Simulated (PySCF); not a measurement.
**Run report: TaCl₂, frequency calculation**

- system: TaCl₂, multiplicity 2
- method: UKS-based PBE0, Ta def2-TZVP with ECP60, Cl def2-TZVP; non-relativistic Hamiltonian with a scalar-relativistic core potential; density fitting (PySCF 2.14.0)

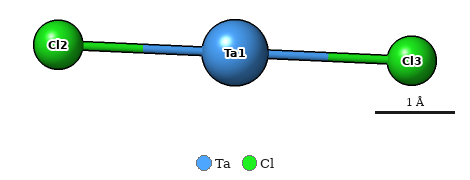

*The structure (ball-and-stick view, seen at a tilt; atoms are numbered from 1 in the order of the input). Sticks mark near contacts.*

Bond lengths as drawn: Cl–Ta 2.27 Å.

### Summary

```csv
quantity,value
outcome,converged
total energy,−977.171926 hartree
⟨S²⟩,1.447
zero-point energy,0.001892 hartree
dipole moment,0.00 D
"wavenumbers, lowest and highest",15 and 402 cm⁻¹
hardware,"4 threads of Arm Neoverse V1, 112 GiB of memory available, shared host"
wall time,58 s (CPU time 3 min)
peak memory,1.1 GiB
```

### Remarks

Checks after the run noted: the SCF density has lower symmetry than the nuclear frame; a mode under 25 cm-1 is near the numerical noise; spin contamination. ⟨S²⟩ is 1.45 against 0.75 for a pure state: the solution is spin-contaminated.

### Input
```python
from pyscf import gto, scf, dft
mol = gto.M(atom='''
Ta     0.000000     0.000000     0.000000
Cl     2.274337     0.000000     0.000000
Cl    -2.274337     0.000000     0.000000''',
    basis={'Ta': 'def2-TZVP', 'Cl': 'def2-TZVP'},
    ecp={'Ta': 'def2-TZVP'},
    charge=0, spin=1)
mf = dft.UKS(mol, xc='PBE0')
mf.grids.atom_grid = (75, 302)
aux = {'Ta': 'def2-universal-JKFIT', 'Cl': 'def2-universal-JKFIT'}
mf = mf.density_fit(auxbasis=aux)
mf.conv_tol = 1e-09
mf.diis_space = 10
mf.max_cycle = 60
mf.verbose = 4
mf.kernel()
```

The script is an equivalent of the set-up of the self-consistent field. The run itself was carried out by a driver, which started from the orbitals of the step before it where there was one and computed the further properties.

Launch command:
```bash
OMP_NUM_THREADS=4 python axn.py task.json out
```

### Output
```
init E= -977.171926420753
  alpha nocc = 24  HOMO = -0.232254116645749  LUMO = -0.0839027196705429
  beta  nocc = 23  HOMO = -0.226749242002612  LUMO = -0.0924450381230756
  HOMO = -0.226749242003  LUMO = -0.0924450381231  gap/eV = 3.65460
cycle= 1 E= -977.171926420752  delta_E= 9.09e-13  |g|= 1.72e-06  |ddm|= 2.82e-06
  alpha nocc = 24  HOMO = -0.23225497325882  LUMO = -0.0839033640904917
  beta  nocc = 23  HOMO = -0.226749919304424  LUMO = -0.0924457827780705
  HOMO = -0.226749919304  LUMO = -0.0924457827781  gap/eV = 3.65460
Extra cycle  E= -977.171926420749  delta_E= 3.18e-12  |g|= 3.04e-06  |ddm|= 4.75e-06
converged SCF energy = -977.171926420749  <S^2> = 1.4466216  2S+1 = 2.6050886
```

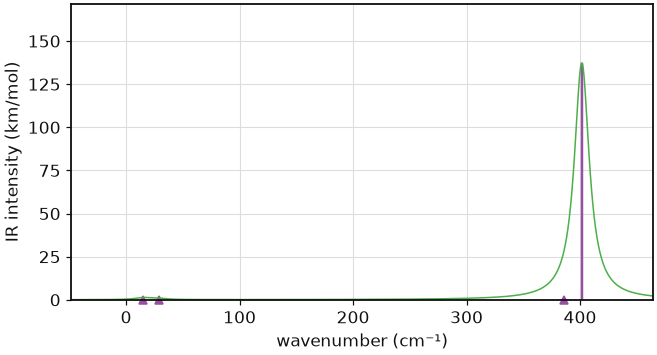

*Harmonic infrared spectrum, unscaled: sticks (degenerate modes added up, dark ones marked on the axis) with a Lorentzian envelope of 16 cm⁻¹ full width, scaled to the tallest stick.*

4 modes from 15 to 402 cm⁻¹, none imaginary. The strongest line is at 402 cm⁻¹ (137 km/mol). All modes, in cm⁻¹ (km/mol): 15 (1.1), 29 (0.7), 386 (0.0), 402 (137). The two bends of a linear molecule should be equal; they aren't, because the electronic state found breaks the axial symmetry.

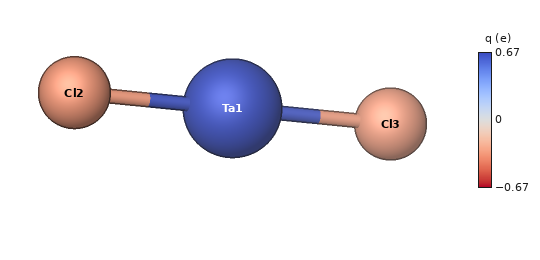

*Mulliken charges, as the colour of each atom (ball-and-stick view, seen at a tilt; atoms are numbered from 1 in the order of the input).*

By element: Ta +0.64 and Cl −0.32 e.
